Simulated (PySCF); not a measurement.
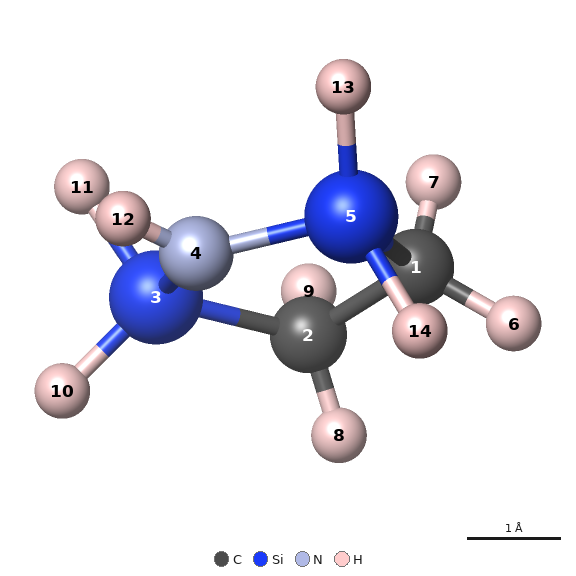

Atoms carry their numbers in the input. Geometry: a frame of a GFN2-xTB molecular-dynamics simulation, not a minimum.

Give these bond angles: C1–C2–Si3, C1–C2–H8, C1–Si5–H13, C1–Si5–H14, C2–C1–Si5, C2–C1–H6, C2–C1–H7, C2–Si3–N4, Si3–C2–H9, Si3–N4–Si5, Si3–N4–H12, N4–Si3–H10.

| angle | degrees |
| --- | --- |
| C1–C2–Si3 | 109.3 |
| C1–C2–H8 | 104.1 |
| C1–Si5–H13 | 126.8 |
| C1–Si5–H14 | 86.6 |
| C2–C1–Si5 | 109.1 |
| C2–C1–H6 | 118.4 |
| C2–C1–H7 | 107.3 |
| C2–Si3–N4 | 103.7 |
| Si3–C2–H9 | 107.2 |
| Si3–N4–Si5 | 113.8 |
| Si3–N4–H12 | 107.1 |
| N4–Si3–H10 | 110.1 |

Cost: the PBE0/pcSseg-1 NMR shielding run behind this (14 atoms in its input) took 35 s of wall time on one thread (processor not recorded).
